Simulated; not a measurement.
# Bands of Y₂CF₂ along high-symmetry lines

A single layer of Y₂CF₂ with a hexagonal cell, 5.1 Å from its lowest to its highest nuclei; a = 3.555 Å in the plane. These bands were computed with PBE (a plane-wave cutoff of 420 eV and 6 × 6 × 1 k-points). Dots are the computed points. Zero is the top of the valence band.

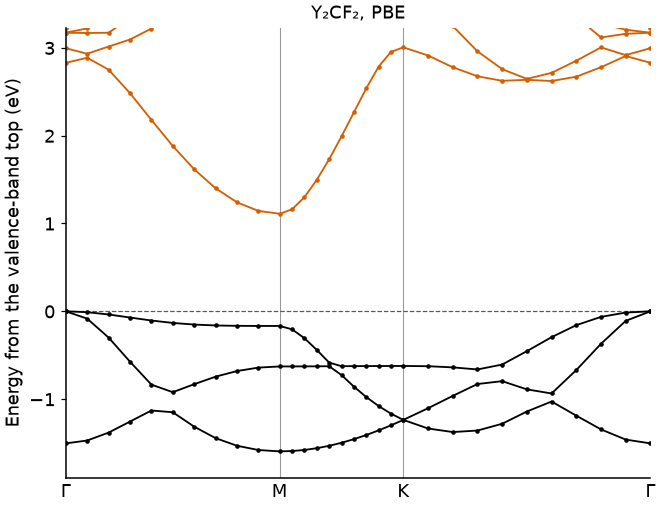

Along this path the valence-band top lies at Γ and the conduction-band bottom at M. That makes an indirect gap of 1.11 eV. Vertical transitions start at 1.28 eV, at M. The uppermost set of filled bands, three in number, spans 1.6 eV on these lines. PBE as a rule gives too small a gap, so the measured one is probably larger.

| point | highest filled (eV) | lowest empty (eV) | difference (eV) |
| --- | --- | --- | --- |
| Γ | 0.00 | 2.83 | 2.83 |
| M | −0.17 | 1.11 | 1.28 |
| K | −0.62 | 3.01 | 3.63 |

Run time: 3.4 s on 4 threads of Arm Neoverse V1, shared host (SCF and bands, PBE, Y2CF2, 5 atoms, k-mesh 6×6×1, cutoff 420 eV).
